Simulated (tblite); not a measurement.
**Si4N3H13: geometry relaxation (part 1 of 3)**

- system: Si4N3H13, SMILES [SiH3]N[SiH](N[SiH3])N[SiH3]
- method: GFN2-xTB geometry optimisation, gas phase (tblite 0.8.0)

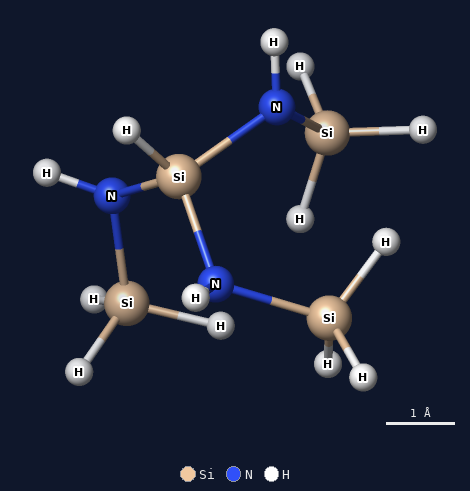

**Figure 1.** The input geometry (ball-and-stick view, seen at a tilt).

Input file
```
{"job": {"kind": "relax", "xc": "GFN2-xTB", "basis": "xTB"}, "charge": 0, "multiplicity": 1}
Si    -1.755211    -0.321178    -1.470441
N     -0.454982    -1.471029    -0.895220
Si     0.872683    -0.691738     0.111202
N      1.244566     0.951705    -0.583024
Si     0.506616     2.364397     0.263088
N      0.318563    -0.498221     1.828001
Si    -1.477866    -0.505851     2.085727
H     -1.742088     0.871442    -0.712416
H     -3.016485    -0.974147    -1.341739
H     -1.522579    -0.042487    -2.825323
H     -0.172306    -2.188180    -1.529218
H      2.022165    -1.500675     0.057835
H      2.209084     1.091378    -0.902366
H     -0.851608     2.056779     0.603208
H      0.522557     3.499988    -0.580183
H      1.235858     2.647264     1.467988
H      0.887883    -1.006925     2.538041
H     -1.982360     0.795646     1.930242
H     -2.100055    -1.388265     1.170911
H     -1.756613    -0.950827     3.413423
```

The first line tells a small driver script what to run in tblite; the rest is the geometry in Å.

Run as:
```bash
OMP_NUM_THREADS=1 python <driver script> task.json out
```

Output
```
step      E/eV     max force
  0    -609.85095    2.732
  1    -610.31750    1.220
  2    -610.50085    0.840
  3    -610.57105    0.658
  4    -610.67137    0.722
  5    -610.73060    0.653
  6    -610.79431    0.668
  7    -610.83906    0.701
  8    -610.88333    0.465
  9    -610.92310    0.473
 10    -610.96749    0.746
 11    -611.00986    0.790
 12    -611.05720    0.574
 13    -611.10084    0.456
 14    -611.12844    0.452
 15    -611.15421    0.628
 16    -611.16893    0.396
 17    -611.17443    0.194
 18    -611.17946    0.137
 19    -611.18299    0.177
 20    -611.18647    0.150
 21    -611.19043    0.082
 22    -611.19341    0.103
 23    -611.19546    0.132
 24    -611.19658    0.120
 25    -611.19732    0.073
 26    -611.19827    0.088
 27    -611.19984    0.118
 28    -611.20198    0.138
 29    -611.20392    0.116
 30    -611.20506    0.068
 31    -611.20572    0.070
 32    -611.20653    0.088
 33    -611.20777    0.101
 34    -611.20917    0.088
 35    -611.21028    0.081
 36    -611.21106    0.061
 37    -611.21171    0.075
 38    -611.21235    0.075
 39    -611.21304    0.071
 40    -611.21381    0.078
 41    -611.21467    0.071
 42    -611.21542    0.076
 43    -611.21590    0.055
 44    -611.21624    0.042
 45    -611.21661    0.053
 46    -611.21703    0.064
 47    -611.21744    0.054
 48    -611.21777    0.050
 49    -611.21810    0.060
 50    -611.21864    0.074
 51    -611.21964    0.112
 52    -611.22111    0.121
 53    -611.22232    0.074
 54    -611.22316    0.073
 55    -611.22407    0.069
 56    -611.22507    0.100
 57    -611.22672    0.134
 58    -611.22944    0.178
 59    -611.23236    0.175
 60    -611.23506    0.119
 61    -611.23717    0.134
 62    -611.23711    0.254
 63    -611.23900    0.081
 64    -611.23947    0.061
 65    -611.24072    0.065
 66    -611.24136    0.125
 67    -611.24233    0.066
 68    -611.24297    0.049
 69    -611.24335    0.049
 70    -611.24363    0.044
 71    -611.24397    0.040
 72    -611.24438    0.041
 73    -611.24474    0.043
 74    -611.24521    0.045
 75    -611.24553    0.040
 76    -611.24576    0.036
 77    -611.24604    0.036
 78    -611.24650    0.063
 79    -611.24720    0.084
 80    -611.24799    0.080
 81    -611.24858    0.055
 82    -611.24896    0.041
 83    -611.24937    0.067
 84    -611.25000    0.095
 85    -611.25096    0.099
 86    -611.25198    0.087
 87    -611.25279    0.074
 88    -611.25327    0.054
 89    -611.25362    0.065
 90    -611.25400    0.053
 91    -611.25461    0.076
 92    -611.25521    0.094
 93    -611.25578    0.087
 94    -611.25624    0.054
 95    -611.25654    0.057
 96    -611.25677    0.039
 97    -611.25700    0.030
 98    -611.25729    0.054
 99    -611.25744    0.036
100    -611.25768    0.030
101    -611.25789    0.027
102    -611.25808    0.030
103    -611.25823    0.033
104    -611.25835    0.032
105    -611.25848    0.035
106    -611.25866    0.035
107    -611.25889    0.045
108    -611.25918    0.044
109    -611.25947    0.041
110    -611.25969    0.036
111    -611.25986    0.029
112    -611.26010    0.034
113    -611.26035    0.033
114    -611.26057    0.033
115    -611.26074    0.034
116    -611.26093    0.046
117    -611.26120    0.056
118    -611.26160    0.050
119    -611.26213    0.050
120    -611.26267    0.052
121    -611.26315    0.048
122    -611.26368    0.094
123    -611.26430    0.068
124    -611.26514    0.063
125    -611.26567    0.069
126    -611.26606    0.049
127    -611.26644    0.042
128    -611.26717    0.051
129    -611.26778    0.065
130    -611.26835    0.086
131    -611.26874    0.075
132    -611.26903    0.067
133    -611.26933    0.061
134    -611.26958    0.031
135    -611.26990    0.033
136    -611.27011    0.039
137    -611.27039    0.038
138    -611.27060    0.034
139    -611.27076    0.024
140    -611.27092    0.027
141    -611.27112    0.038
142    -611.27135    0.041
143    -611.27155    0.033
144    -611.27173    0.032
145    -611.27193    0.035
146    -611.27220    0.037
147    -611.27257    0.050
148    -611.27293    0.045
149    -611.27329    0.062
150    -611.27364    0.072
151    -611.27410    0.073
152    -611.27470    0.085
153    -611.27548    0.091
154    -611.27616    0.067
155    -611.27673    0.060
156    -611.27708    0.047
157    -611.27741    0.038
158    -611.27766    0.036
159    -611.27798    0.039
160    -611.27819    0.038
161    -611.27835    0.035
162    -611.27846    0.028
163    -611.27853    0.017
164    -611.27858    0.016
165    -611.27863    0.020
166    -611.27869    0.024
167    -611.27877    0.023
168    -611.27885    0.021
169    -611.27892    0.019
170    -611.27899    0.025
171    -611.27905    0.025
172    -611.27913    0.029
173    -611.27922    0.031
174    -611.27932    0.025
175    -611.27943    0.025
176    -611.27957    0.027
177    -611.27972    0.035
178    -611.27987    0.035
179    -611.28002    0.026
180    -611.28016    0.025
181    -611.28030    0.022
182    -611.28042    0.026
183    -611.28052    0.021
184    -611.28061    0.024
185    -611.28073    0.027
186    -611.28088    0.027
187    -611.28103    0.021
188    -611.28114    0.017
189    -611.28122    0.017
190    -611.28128    0.024
191    -611.28137    0.028
192    -611.28145    0.017
193    -611.28151    0.018
194    -611.28155    0.014
195    -611.28160    0.021
196    -611.28165    0.022
197    -611.28171    0.015
198    -611.28176    0.017
199    -611.28180    0.015
200    -611.28184    0.015
201    -611.28184    0.015
202    -611.28299    0.023
203    -611.28335    0.092
204    -611.28424    0.039
205    -611.28519    0.053
206    -611.28603    0.090
207    -611.28644    0.113
208    -611.28741    0.130
209    -611.28437    0.541
210    -611.28764    0.147
211    -611.28667    0.179
212    -611.28854    0.143
213    -611.28822    0.179
214    -611.29005    0.039
215    -611.29024    0.037
216    -611.29048    0.036
217    -611.29062    0.021
218    -611.29071    0.014
219    -611.29075    0.021
220    -611.29078    0.012
221    -611.29080    0.016
222    -611.29081    0.005
```

Trajectory as extended XYZ (Å, eV, eV/Å), 26 frames, from step=0 to step=222
```
20
Properties=species:S:1:pos:R:3:forces:R:3 step=0 energy=-609.85095
Si   -1.7552   -0.3212   -1.4704    1.6410  -1.9400   0.8920
N    -0.4550   -1.4710   -0.8952    0.0250   2.5600   0.9560
Si    0.8727   -0.6917    0.1112   -2.0730   1.2490  -0.2700
N     1.2446    0.9517   -0.5830   -0.5500  -0.1390   1.3130
Si    0.5066    2.3644    0.2631    0.9750  -1.7720  -0.4860
N     0.3186   -0.4982    1.8280   -0.6520  -0.8090  -0.6210
Si   -1.4779   -0.5059    2.0857    2.4310  -0.5550   0.1450
H    -1.7421    0.8714   -0.7124   -0.1290   0.6030   0.3520
H    -3.0165   -0.9741   -1.3417   -0.7270  -0.5340   0.1090
H    -1.5226   -0.0425   -2.8253    0.2480   0.3040  -1.4700
H    -0.1723   -2.1882   -1.5292    0.1140  -0.1290  -0.2250
H     2.0222   -1.5007    0.0578    0.9500  -0.7040  -0.0400
H     2.2091    1.0914   -0.9024   -0.7400  -0.1310   0.2590
H    -0.8516    2.0568    0.6032   -0.3190   0.0890   0.1220
H     0.5226    3.5000   -0.5802    0.1550   0.7900  -0.8250
H     1.2359    2.6473    1.4680    0.3360   0.1780   0.5300
H     0.8879   -1.0069    2.5380   -0.8010   0.6260  -0.9690
H    -1.9824    0.7956    1.9302   -0.4280   1.2450  -0.0640
H    -2.1001   -1.3883    1.1709   -0.5030  -0.6820  -0.5360
H    -1.7566   -0.9508    3.4134    0.0470  -0.2500   0.8260
20
Properties=species:S:1:pos:R:3:forces:R:3 step=9 energy=-610.92310
Si   -1.7619   -0.3623   -1.5554    0.1510  -0.0710   0.0790
N    -0.3939   -1.2267   -0.9631    0.3320  -0.2250  -0.0800
Si    0.8459   -0.6665    0.1060   -0.1180   0.0390  -0.0280
N     1.2219    0.9637   -0.3491    0.2480  -0.2590   0.0230
Si    0.5652    2.4154    0.3092    0.0940  -0.1360  -0.0890
N     0.1620   -0.6697    1.6942    0.3250  -0.1800  -0.0520
Si   -1.5013   -0.5507    2.1294    0.1990  -0.0580   0.0240
H    -1.8234    0.8423   -0.7600   -0.1700   0.1990  -0.0500
H    -2.9935   -1.1262   -1.3401   -0.0050  -0.1460  -0.1440
H    -1.4950   -0.0653   -2.9573   -0.1390   0.0130  -0.2600
H    -0.1643   -2.1023   -1.3968   -0.1830  -0.1040  -0.1190
H     2.0496   -1.5419    0.0454   -0.3870   0.2720  -0.0050
H     2.0636    1.0239   -0.8938    0.0010   0.2280  -0.0990
H    -0.8268    2.1531    0.6219   -0.0710   0.1990   0.0860
H     0.6415    3.4654   -0.7086    0.1490   0.0130   0.0050
H     1.3130    2.7029    1.5300    0.0610   0.2610   0.1360
H     0.8391   -0.9029    2.3942   -0.0530   0.0820   0.3060
H    -1.9626    0.8286    1.9847   -0.1360   0.0140   0.0990
H    -2.1763   -1.4591    1.2208   -0.3380  -0.1100   0.0330
H    -1.6150   -0.9828    3.5181    0.0390  -0.0310   0.1340
20
Properties=species:S:1:pos:R:3:forces:R:3 step=18 energy=-611.17946
Si   -1.7549   -0.3788   -1.6495   -0.0140  -0.0180  -0.0100
N    -0.3079   -1.1540   -1.1173    0.0120  -0.0220   0.0530
Si    0.8091   -0.6559    0.1038    0.1000  -0.0930  -0.0050
N     1.3212    0.9724   -0.1821   -0.0470  -0.0630  -0.0160
Si    0.6432    2.4633    0.3572    0.0030   0.0150  -0.0200
N     0.1218   -0.8596    1.6786    0.0310   0.1000  -0.0340
Si   -1.5119   -0.6271    2.1832    0.0030  -0.0040   0.0570
H    -1.9709    0.8455   -0.8908    0.0050   0.0510  -0.0300
H    -2.8895   -1.2839   -1.4425   -0.0510  -0.0580  -0.0540
H    -1.5802   -0.1013   -3.0778   -0.0440   0.0320  -0.0900
H    -0.2325   -2.1241   -1.3731    0.0090   0.0030  -0.0040
H     1.9872   -1.5200    0.0206    0.0460  -0.0380  -0.0190
H     1.9716    1.0659   -0.9446   -0.0160  -0.0510   0.0100
H    -0.7761    2.3534    0.6710   -0.0580   0.0120   0.0160
H     0.8273    3.3986   -0.7524    0.0510   0.1100   0.0070
H     1.3600    2.8780    1.5658    0.0510   0.0770   0.0520
H     0.7945   -0.7846    2.4233    0.0460   0.0130  -0.0270
H    -1.9883    0.7566    2.0915   -0.0350   0.0380  -0.0060
H    -2.3587   -1.4962    1.3706   -0.0250  -0.0350   0.0340
H    -1.4771   -1.0088    3.5944   -0.0680  -0.0680   0.0870
20
Properties=species:S:1:pos:R:3:forces:R:3 step=27 energy=-611.19984
Si   -1.7577   -0.3883   -1.6709   -0.0260  -0.0090  -0.0200
N    -0.3188   -1.1664   -1.1112   -0.0080  -0.0520   0.0010
Si    0.8091   -0.6667    0.1024    0.0580  -0.0460   0.0180
N     1.3047    0.9683   -0.1854    0.0270  -0.0010  -0.0710
Si    0.6566    2.4732    0.3625    0.0140   0.0300  -0.0330
N     0.1278   -0.8271    1.6869    0.0320   0.0140   0.0530
Si   -1.5091   -0.6341    2.2105   -0.0030  -0.0130   0.0120
H    -1.9767    0.8511   -0.9317    0.0100  -0.0360  -0.0190
H    -2.8856   -1.3123   -1.4898   -0.0140  -0.0030  -0.0130
H    -1.6095   -0.0997   -3.1054    0.0280  -0.0100  -0.0120
H    -0.2338   -2.1338   -1.3828   -0.0020   0.0910   0.0280
H     1.9946   -1.5345    0.0098   -0.0930   0.0570   0.0060
H     1.9617    1.0531   -0.9459   -0.0590  -0.0050   0.0630
H    -0.7671    2.3814    0.6740   -0.0070  -0.0020   0.0000
H     0.8719    3.4323   -0.7252    0.0210   0.0210  -0.0090
H     1.3763    2.9175    1.5626    0.0370  -0.0190   0.0420
H     0.8160   -0.7658    2.4225   -0.0820   0.0140  -0.0850
H    -2.0034    0.7470    2.1102    0.0050  -0.0270   0.0200
H    -2.3701   -1.5140    1.4169    0.0460   0.0020   0.0150
H    -1.4992   -1.0421    3.6196    0.0120  -0.0040   0.0030
20
Properties=species:S:1:pos:R:3:forces:R:3 step=36 energy=-611.21106
Si   -1.7767   -0.4128   -1.7194    0.0020   0.0060   0.0080
N    -0.3532   -1.1707   -1.1009    0.0060  -0.0120   0.0060
Si    0.7727   -0.6461    0.1039    0.0410  -0.0150   0.0030
N     1.2730    0.9849   -0.2052    0.0110  -0.0010  -0.0210
Si    0.6908    2.5080    0.3676    0.0010  -0.0170  -0.0060
N     0.1168   -0.8027    1.6987    0.0250   0.0040   0.0220
Si   -1.5111   -0.6579    2.2552   -0.0170   0.0010  -0.0170
H    -1.9949    0.8286   -0.9865   -0.0330  -0.0020  -0.0060
H    -2.8999   -1.3478   -1.5603   -0.0060   0.0240  -0.0160
H    -1.5894   -0.1303   -3.1523    0.0110  -0.0210   0.0120
H    -0.2317   -2.1279   -1.3887    0.0020   0.0260   0.0260
H     1.9464   -1.5217    0.0074    0.0070   0.0160   0.0060
H     1.9472    1.0551   -0.9501   -0.0290  -0.0110   0.0150
H    -0.7375    2.4278    0.6716    0.0240   0.0320  -0.0010
H     0.9498    3.4763   -0.7073   -0.0060  -0.0270   0.0490
H     1.4264    2.9088    1.5796   -0.0160  -0.0280  -0.0260
H     0.8080   -0.7158    2.4260    0.0200   0.0200  -0.0540
H    -2.0212    0.7146    2.1682   -0.0420   0.0340   0.0130
H    -2.3465   -1.5550    1.4616   -0.0270  -0.0250  -0.0220
H    -1.4812   -1.0763    3.6606    0.0250  -0.0050   0.0100
20
Properties=species:S:1:pos:R:3:forces:R:3 step=45 energy=-611.21661
Si   -1.7836   -0.4228   -1.7379   -0.0110   0.0080  -0.0080
N    -0.3719   -1.1743   -1.0857   -0.0090  -0.0250  -0.0070
Si    0.7622   -0.6398    0.1051    0.0490  -0.0080  -0.0180
N     1.2589    0.9871   -0.2258    0.0150   0.0260  -0.0070
Si    0.7081    2.5106    0.3730   -0.0020   0.0210   0.0030
N     0.1130   -0.7795    1.7028    0.0320   0.0160   0.0070
Si   -1.5152   -0.6693    2.2702    0.0150   0.0060  -0.0090
H    -2.0388    0.8200   -1.0179    0.0100  -0.0050  -0.0110
H    -2.9200   -1.3466   -1.6112    0.0120  -0.0110   0.0140
H    -1.5582   -0.1670   -3.1700    0.0080   0.0170   0.0090
H    -0.2326   -2.1269   -1.3788   -0.0220   0.0040   0.0150
H     1.9422   -1.5093    0.0127   -0.0160   0.0110   0.0020
H     1.9357    1.0537   -0.9686   -0.0440  -0.0130   0.0060
H    -0.7230    2.4797    0.6735    0.0170  -0.0140  -0.0050
H     0.9939    3.4949   -0.6787    0.0050  -0.0250   0.0190
H     1.4528    2.8701    1.5907   -0.0110  -0.0200   0.0040
H     0.8149   -0.6632    2.4161   -0.0350   0.0210  -0.0140
H    -2.0636    0.6922    2.2118   -0.0120   0.0120  -0.0170
H    -2.3388   -1.5787    1.4752    0.0000   0.0010   0.0010
H    -1.4483   -1.0917    3.6730    0.0000  -0.0200   0.0170
```
